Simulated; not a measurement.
## Single-point calculation, with input and output: MgSiSe₃

MgSiSe₃ (Pm-3m, 5 atoms in the cell), computed with DFT PBE, scalar-relativistic, plane waves, PAW, no spin polarisation.

The structure was made by swapping elements on the sites of another compound; it need not be a known phase. It belongs to a series of runs on one base structure; here: cubic perovskite type (Pm-3m, No. 221). Figures and captions count atoms from 1; the log counts them from 0 in places.

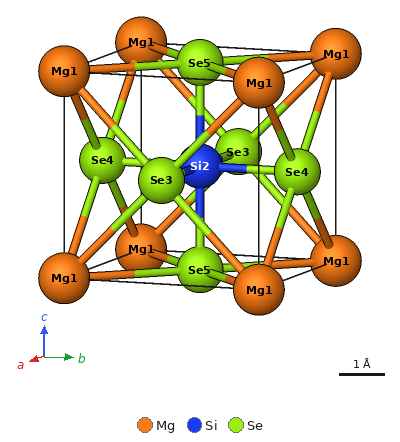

*The structure as given in the input (ball-and-stick view of the cell of the calculation, seen slightly off an axis; atoms are numbered from 1 in the order of the input). An atom can appear more than once, as a periodic image.*

Input file:
```yaml
crystal:
  lattice:
    - [4.7339510399, 0.0, 0.0]
    - [0.0, 4.7339510399, 0.0]
    - [0.0, 0.0, 4.7339510399]
  atoms:
    - { symbol: Mg, position: [0.0, 0.0, 0.0] }
    - { symbol: Si, position: [0.5, 0.5, 0.5] }
    - { symbol: Se, position: [0.0, 0.5, 0.5] }
    - { symbol: Se, position: [0.5, 0.0, 0.5] }
    - { symbol: Se, position: [0.5, 0.5, 0.0] }
basis:
  ecutwfc: 420
kpoints:
  mp_grid: { grid: [4, 4, 4] }
hamiltonian:
  xc: pbe
scf:
  occupations: { method: gaussian, width: 0.1 }
  lower_state_search: "off"
output:
  forces: true
  stress: true
  eigenvalues: true
```

Machine: 1 thread of Oxide Virtual Turin-like (Zen 5), 32 GiB of memory available, shared host.

Launched with:
```bash
dft run input.yaml --threads 1 --pin off --max-ram 2560MiB --backend cpu --events-out ev --progress --plain --runs-dir out
```

What the program printed:
```
Engine: dft, x86_64-unknown-linux-gnu
Pseudopotentials: kind: paw
Pseudopotential: Mg, paw, valence charge 10, recommended cutoff 420 eV (normal), Mg.paw
Pseudopotential: Si, paw, valence charge 4, recommended cutoff 420 eV (normal), Si.paw
Pseudopotential: Se, paw, valence charge 16, recommended cutoff 420 eV (normal), Se.paw
Functional definition: PBE
  parameter kappa = 0.804
  parameter beta = 0.06672455060314922
  exchange = pbe_x(kappa = kappa, mu = beta*pi^2/3)
  correlation = pbe_c(beta = beta)
Crystal: 5 atoms, lattice volume = 106.089 Å³
Basis set: ecut = 420 eV, 2103 PW (Γ), exchange–correlation on 64×64×64 points (8 copies of the dense FFT grid, shifted against one another)
Bands: 38, of which v1, the nominal top of the filled ones, is band 31 counted from 1 (30 counted from 0)
Symmetry: 48 space group operations
Space group: Pm-3m (ITA 221), of the structure as read, at distance tolerance 4.7e-5 Å
k-points: 10 of 64
Non-local potential: Mg, projectors of the file, l = 0: 3, l = 1: 2, l = 2: 1
Non-local potential: Si, projectors of the file, l = 0: 2, l = 1: 2, l = 2: 2
Non-local potential: Se, projectors of the file, l = 0: 2, l = 1: 2, l = 2: 3, l = 3: 1
PAW form: soft (Blöchl's): semilocal exchange-correlation on the pseudo side does not see the compensation charge
PAW one-centre angular grid: Mg, 110 points (default); XC on 64 Gauss nodes
PAW one-centre angular grid: Si, 110 points (default); XC on 64 Gauss nodes
PAW one-centre angular grid: Se, 590 points (default); XC on 64 Gauss nodes
Initial density: superposition of atomic densities (neutral atoms: chi_scale 0, normalization atom), corrected by the library's trained network
Initial wavefunctions: pseudopotential atomic-orbital guess
Functional: x = pbe(κ = 0.804, μ = 0.2195149727645171), c = pbe(β = 0.06672455060314922)
SCF iter   1: F=—  HF=-18966.819408 eV  |F-HF|=—  |Δ(HF+E_count)|=         —  Δρ=1.79e-3  dr2=3.37e-3  ethr=1.77e-3  ⟨swp⟩=7.3  Hψ=1579  notcnv=0  defer=3
preconditioner: auto → Resta (q_TF=auto, 2.495 Å⁻¹)  ε∞=4.3  [insulator: Δε(μ)=0.214 eV  Ē_g=9.752 eV  σ=0.100 eV  W_gap=0.79  n_scr=26 (ndim 8)  ℏωp=17.7 eV  f_vac=0.000  D(μ)=3.14/eV (n_scr^D=26)  ε∞_Penn≈4.3]
SCF iter   2: F=—  HF=-18966.818772 eV  |F-HF|=—  |Δ(HF+E_count)|=   6.37e-4  Δρ=9.93e-4  dr2=1.17e-3  ethr=5.43e-6  ⟨swp⟩=2.3  Hψ=752  notcnv=0  defer=3
SCF iter   3: F=—  HF=-18966.818725 eV  |F-HF|=—  |Δ(HF+E_count)|=   4.63e-5  Δρ=2.64e-4  dr2=8.07e-5  ethr=1.89e-6  ⟨swp⟩=2.0  Hψ=658  notcnv=0
automatic band count: iteration 3 solves 37 bands in place of 38: the levels show a gap, and the empty bands left out lie too high to hold charge; the band table lists the bands solved (type scf.n_extra_bands for more)
SCF iter   4: F=—  HF=-18966.818632 eV  |F-HF|=—  |Δ(HF+E_count)|=   9.32e-5  Δρ=1.17e-4  dr2=1.31e-5  ethr=1.30e-7  ⟨swp⟩=2.0  Hψ=660  notcnv=0
SCF iter   5: F=—  HF=-18966.818572 eV  |F-HF|=—  |Δ(HF+E_count)|=   6.05e-5  Δρ=3.12e-5  dr2=1.06e-6  ethr=2.12e-8  ⟨swp⟩=2.0  Hψ=608  notcnv=0
SCF iter   6: F=—  HF=-18966.818572 eV  |F-HF|=—  |Δ(HF+E_count)|=   9.26e-8  Δρ=1.10e-5  dr2=1.06e-7  ethr=1.71e-9  ⟨swp⟩=2.1  Hψ=653  notcnv=0
SCF iter   7: F=-18966.818572 eV  HF=-18966.818572 eV  |F-HF|=1.95e-9  |Δ(HF+E_count)|=   1.45e-8  Δρ=1.99e-6  dr2=3.44e-9  ethr=1.61e-10  ⟨swp⟩=7.0  Hψ=1452  notcnv=0
SCF 1 converged in 7 iterations: F = -18966.818572 eV  dr2 = 3.44e-9
  greatest PAW one-centre occupation: 1.000 electrons in one spin orbital (limit 2), on the Mg atom at site 0 (counted from 0), in its partial waves of l = 0
```

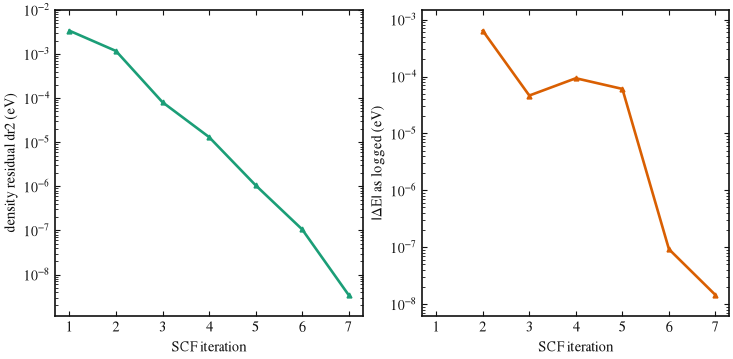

*Convergence of the self-consistent field: density residual dr2 and size of the energy change against the SCF iteration.*

The residual falls at every step.

```
SCF converged after 7 iterations
Free energy (F): -18966.818572 eV
Harris-Foulkes:  -18966.818572 eV  (|F-HF|=1.95e-9)
Internal energy: -18966.802950 eV  (E = F + TS)
E sigma→0 (E₀):  -18966.810761 eV
Entropy (-TS):   -0.015622 eV (-3.124 meV/atom)
Fermi energy:    8.416498 eV
--- Per-component energies (eV) ---
  E_band       = -1451.665604
  E_kinetic    = 478.517826
  E_local      = -8814.365100  (includes V_loc(G=0)·N_el)
  E_nonlocal   = -1666.612622
  E_hartree    = 4154.555660
  E_xc         = -399.499437
  E_vxc        = -382.396182  (∫ρ·V_xc dr)
  E_paw        = -6539.808914  (= ΣΔE_a)
  E_vpaw       = 624.078719  (= ΣTr[D̂ρ^β])
  E_aug_tail   = -0.001638  (compensation charges beyond the density's cutoff)
  E_ewald      = -6179.588724
  E_smearing   = -0.015622  (= −TS)
  E_closure    = -0.000000  (closes the sum)
  Σ components = -18966.818572   (vs F -18966.818572, Δ=0.00e0)
--- Forces (eV/Å), atoms counted from 1 ---
  atom   1  Mg     0.00000000     0.00000000    -0.00000000
  atom   2  Si     0.00000000    -0.00000000     0.00000000
  atom   3  Se     0.00000000     0.00000000    -0.00000000
  atom   4  Se     0.00000000    -0.00000000     0.00000000
  atom   5  Se     0.00000000    -0.00000000    -0.00000000
  max |Σ_I F_I| component: 5.74e-29 eV/Å
--- Stress (GPa, compression-positive) ---
        5.637449      -0.000000       0.000000
        0.000000       5.637449       0.000000
        0.000000       0.000000       5.637449
  P = ⅓ Tr σ = 5.6374 GPa (56.374 kbar)
--- Band table (eV; the first three rows and the last of 10) ---
  k-point 0: bands = ["-68.9714", "-38.8914", "-38.8878", "-38.8878", "-38.8503", "-38.8503", "-38.8503", "-38.8449", "-38.8449", "-38.8449", "-38.7582", "-38.7582", "-38.7582", "-38.7580", "-38.7580", "-38.7555", "-35.7242", "-35.7242", "-35.7242", "-6.7943", "-3.4590", "-3.4590", "2.0400", "2.0400", "2.0400", "4.4479", "7.5649", "7.5649", "7.5649", "7.6137", "7.6137", "7.6137", "8.8507", "12.7668", "12.7668", "12.7668", "13.4352"]
  k-point 1: bands = ["-68.9714", "-38.8909", "-38.8882", "-38.8878", "-38.8503", "-38.8495", "-38.8495", "-38.8457", "-38.8457", "-38.8449", "-38.7582", "-38.7582", "-38.7582", "-38.7580", "-38.7577", "-38.7558", "-35.7242", "-35.7242", "-35.7242", "-6.5317", "-4.0263", "-3.4353", "1.9705", "2.2189", "2.2189", "5.4772", "6.6468", "6.7312", "6.7312", "7.0937", "7.6649", "7.6649", "10.6387", "12.8802", "13.0253", "13.9974", "13.9974"]
  k-point 2: bands = ["-68.9714", "-38.8902", "-38.8888", "-38.8878", "-38.8503", "-38.8476", "-38.8476", "-38.8476", "-38.8476", "-38.8449", "-38.7582", "-38.7582", "-38.7582", "-38.7580", "-38.7572", "-38.7563", "-35.7242", "-35.7242", "-35.7242", "-6.1194", "-4.7108", "-3.4112", "2.0927", "2.4364", "2.4364", "4.9325", "6.0227", "6.0227", "6.7121", "7.7431", "7.7431", "9.4932", "9.6754", "12.3487", "13.3851", "13.4929", "13.8918"]
  k-point 9: bands = ["-68.9714", "-38.8888", "-38.8888", "-38.8888", "-38.8480", "-38.8480", "-38.8480", "-38.8471", "-38.8471", "-38.8471", "-38.7591", "-38.7578", "-38.7578", "-38.7571", "-38.7571", "-38.7571", "-35.7242", "-35.7242", "-35.7242", "-4.5161", "-4.5161", "-4.5161", "-2.2933", "3.8038", "3.8038", "3.8038", "7.0701", "7.0701", "7.6724", "9.4454", "9.4454", "9.4454", "10.6562", "10.6562", "10.6562", "14.6766", "15.5223"]
```

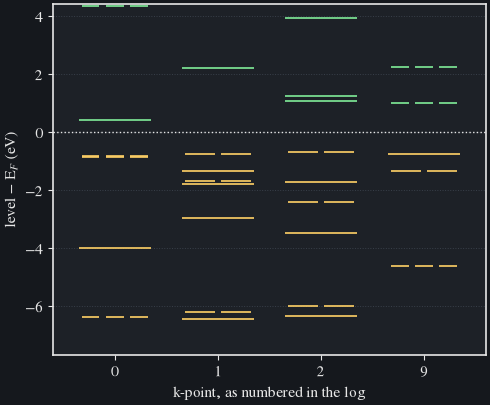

*Kohn–Sham levels near the Fermi level (dotted) at the few k-points that the log prints; levels within 0.02 eV of each other stand side by side.*

The system is metallic on the full mesh.

Summary:

| quantity | value |
| --- | --- |
| outcome | converged |
| space group (tolerance 0.01 Å) | Pm-3m (221) |
| electrons treated | 62 |
| free energy | −18966.8186 eV |
| Fermi energy | 8.416 eV |
| gap on the k-point mesh | none (metallic) |
| pressure | 5.64 GPa |
| largest force (length of the vector) | under 0.001 eV/Å |
| wall time | 5.4 s (CPU time 2.8 s; the host was busy) |
| peak memory | 0.38 GiB |

Notes:

The cell is under a pressure of 5.6 GPa at this level, so it is not at its equilibrium volume.
